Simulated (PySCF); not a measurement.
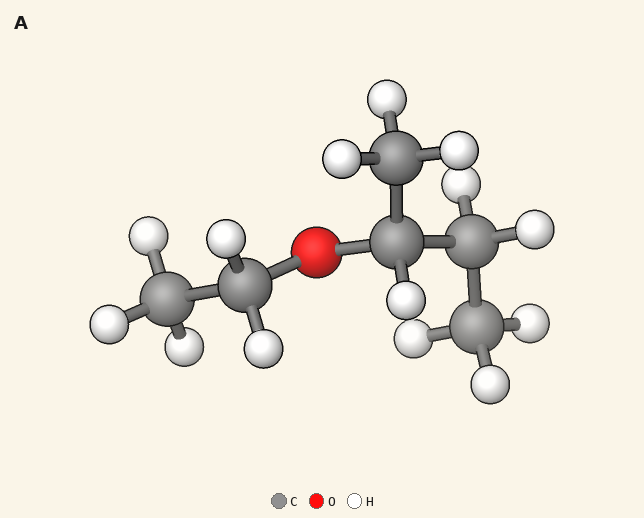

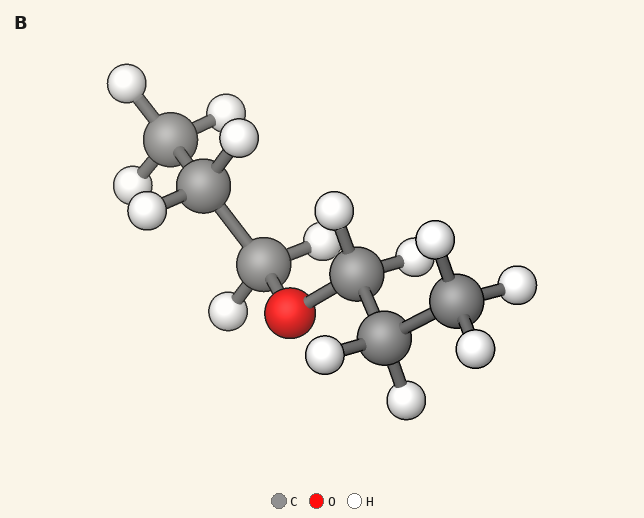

2 stationary structures of one formula. Geometries: PBE0-D3(BJ)/def2-SVP. Electronic energies: PBE0-D3(BJ)/def2-SVP (PySCF 2.14.0), without zero-point energy. No frequency run is at hand to confirm each as a minimum. Each is one conformer, not always the lowest.

How are they related?

Answer. They are constitutional isomers of C6H14O: A `CCO[C@H](C)CC`, B `CCCOCCC`.

Which is lowest in energy, and by how much?

Answer. A is lowest; B lies 4.2 kcal/mol above it.

Of two timed runs behind this (PBE0-D3(BJ)/def2-SVP geometry optimisation; inputs of 21 atoms), the shorter took 85 s of wall time and the longer 95 s, on one thread (processor not recorded).
